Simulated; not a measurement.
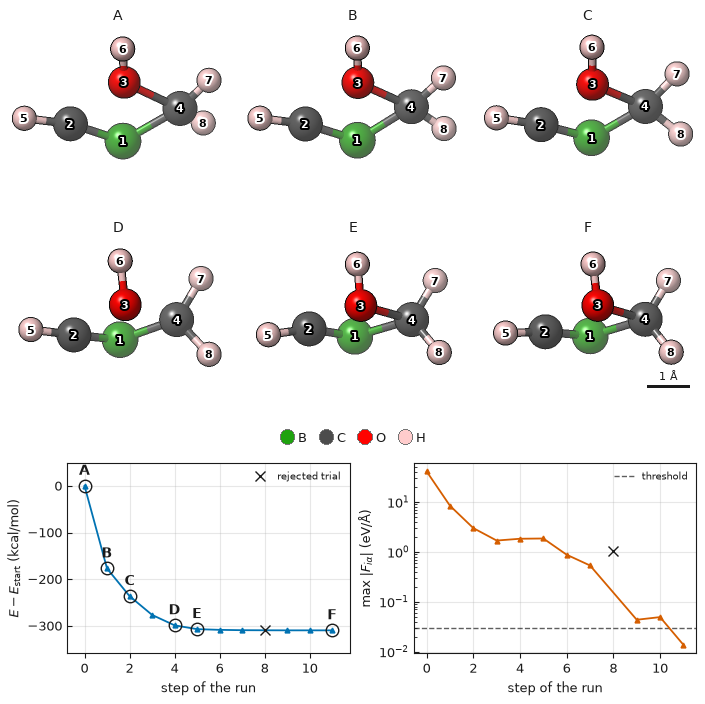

Frames of a relaxation of C2H4BO (charge +1), marked on the history of the run. The picture is a ball-and-stick view, seen at a tilt.



All numbers below come from an electronic-structure code, RKS PBE-D4/def2-SVP.

The input:
```yaml
crystal:
  periodic: [false, false, false]
  atoms:
    - {symbol: B, position_ang: [-0.860941, 0.201312, -0.712870]}
    - {symbol: C, position_ang: [-0.105156, 1.432973, -0.593926]}
    - {symbol: O, position_ang: [0.559989, 0.193070, 0.357357]}
    - {symbol: C, position_ang: [-0.429479, -1.107871, 0.110357]}
    - {symbol: H, position_ang: [0.323791, 2.511792, -0.659899]}
    - {symbol: H, position_ang: [1.370520, 0.189111, 0.812883]}
    - {symbol: H, position_ang: [0.060957, -1.823556, 0.595247]}
    - {symbol: H, position_ang: [-0.919682, -1.596831, 0.090852]}
basis:
  gaussian: {orbitals: def2-SVP}
total_charge: 1
hamiltonian: {xc: pbe, dispersion: d4}
relax: {f_tol: 0.03, max_steps: 250}
```

Run as
```bash
dft run in.yaml --threads 2 --pin off --events-out ev --progress --plain --max-ram 4352MiB
```

Describe the path.

Answer. The energy falls by 309.7 kcal/mol in 10 accepted moves (11 points after the start). Largest force component: 41 eV/Å at the start, 0.014 eV/Å at the end. The line search rejected the trial step at point 8 of the run, counted from 0. The atom that moves furthest after the best rigid fit is H8 (0.81 Å). Largest moves by element: H 0.81 Å, B 0.57 Å, O 0.40 Å, C 0.18 Å. Some distances before and after: C4–H8 0.693 → 1.105 Å, C4–H7 0.994 → 1.107 Å, O3–C4 1.653 → 1.571 Å, C2–H5 1.163 → 1.094 Å. Bond angles that change, for instance: O3–C4–H8 169.5° → 106.1°, B1–C4–H7 165.9° → 122.5°, H7–C4–H8 81.6° → 113.9°. Cost: 15 s on 2 threads of Intel Xeon Platinum 8259CL @ 2.50GHz, on a shared host. From step 0 to 1: H8 moves most (0.19 Å), energy −177.1 kcal/mol. From step 1 to 2: H8 moves most (0.19 Å), energy −59.2 kcal/mol. From step 2 to 4: H8 moves most (0.38 Å), energy −62.6 kcal/mol. From step 4 to 5: H8 moves most (0.20 Å), energy −8.15 kcal/mol. From step 5 to 11: H8 moves most (0.08 Å), energy −2.57 kcal/mol.

```tsv
step	E − E(0), kcal/mol	largest force component, eV/Å	note
0	0.00	41.1749	
1	-177.12	8.4244	
2	-236.37	2.9998	
3	-276.63	1.6872	
4	-298.99	1.8331	
5	-307.14	1.8550	
6	-308.65	0.8758	
7	-309.37	0.5330	
8	-309.00	1.0489	rejected
9	-309.71	0.0434	
10	-309.71	0.0490	
11	-309.72	0.0136
```
